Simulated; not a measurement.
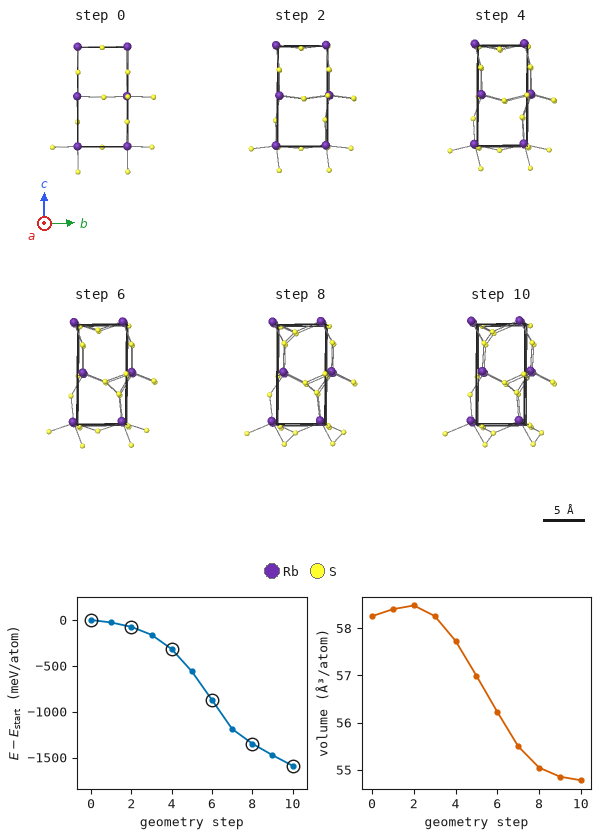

Frames of a relaxation of crystalline RbS3 (a generated structure, set up in P1) (coarse preliminary run), marked on the history of the run. A ball-and-stick model of the cell of the calculation, seen along the a axis.

Level of theory: DFT PBE, scalar-relativistic, plane waves, PAW. (plane-wave cutoff 420 eV; k-point mesh 4 × 4 × 2; occupations gaussian; smearing width 0.2 eV; no spin polarisation; cell and atoms relaxed; force threshold 0.025 eV/Å; at most 60 steps)

Describe the path.

Answer. The run was cut off at its time limit before the relaxation converged, so the last structure is only a point on the way. Over 10 geometry steps the energy falls by 1589 meV per atom. Largest force component: 1 eV/Å at the start, 0.85 eV/Å at the end. The pressure goes from 0.23 to 0.01 GPa. The atom that moves furthest relative to the cell is an S atom (1.54 Å along [−2 −3 −1]). Largest moves by element: S 1.54 Å, Rb 0.85 Å. The volume changes by −6.0 %, with a 6.238 → 6.086 Å (−2.4 %), b 6.106 → 5.922 Å (−3.0 %), c 12.240 → 12.255 Å (+0.1 %), α 89.9° → 89.3°, β 89.0° → 84.6°, γ 90.7° → 94.6°. Some distances before and after: S–S 4.299 → 2.019 Å, S–S 4.243 → 1.977 Å, S–S 4.156 → 1.968 Å, Rb–S 2.835 → 3.514 Å. New bonds form: S–S (4.16 → 1.97 Å), S–S (4.24 → 1.98 Å), S–S (4.30 → 2.02 Å). Bond angles that change, for instance: Rb–S–Rb 173.6° → 117.0°, S–Rb–S 173.6° → 117.0°, Rb–S–Rb 174.8° → 126.9°. The space group stays P1 (No. 1). From step 0 to 2: Rb and S atoms move most (0.30 Å), volume +0.4 %, energy −74.6 meV per atom. From step 2 to 4: an S atom moves most (0.38 Å), volume −1.3 %, energy −242 meV per atom. From step 4 to 6: an S atom moves most (0.38 Å), volume −2.6 %, energy −555 meV per atom. From step 6 to 8: an S atom moves most (0.38 Å), volume −2.1 %, energy −476 meV per atom. From step 8 to 10: an S atom moves most (0.36 Å), volume −0.5 %, energy −241 meV per atom.

```csv
step,"E − E(0), meV/atom","largest force component, eV/Å","pressure, GPa","volume, Å³/atom"
0,0.00,1.0188,0.23,58.256
1,-26.57,0.4700,0.07,58.405
2,-74.56,0.6509,-0.16,58.483
3,-160.87,1.4395,-0.51,58.260
4,-316.53,2.2872,-1.06,57.733
5,-559.91,3.0589,-1.59,56.994
6,-871.52,3.2230,-1.80,56.229
7,-1187.90,3.5395,-0.93,55.500
8,-1347.46,2.1631,0.21,55.050
9,-1473.23,2.7555,0.22,54.857
10,-1588.53,0.8460,0.01,54.782
```

Cost: the PBE cell relaxation behind this (8 atoms in its input) was stopped at its time limit after 6.9 min of wall time on one thread of Arm Neoverse V1, with a peak memory of 0.7 GiB. The command was `dft run input.yaml --threads 1 --pin off --max-ram 2048MiB --backend cpu --events-out ev --progress --plain --runs-dir out`. The host was shared with other jobs. The program was a development build.
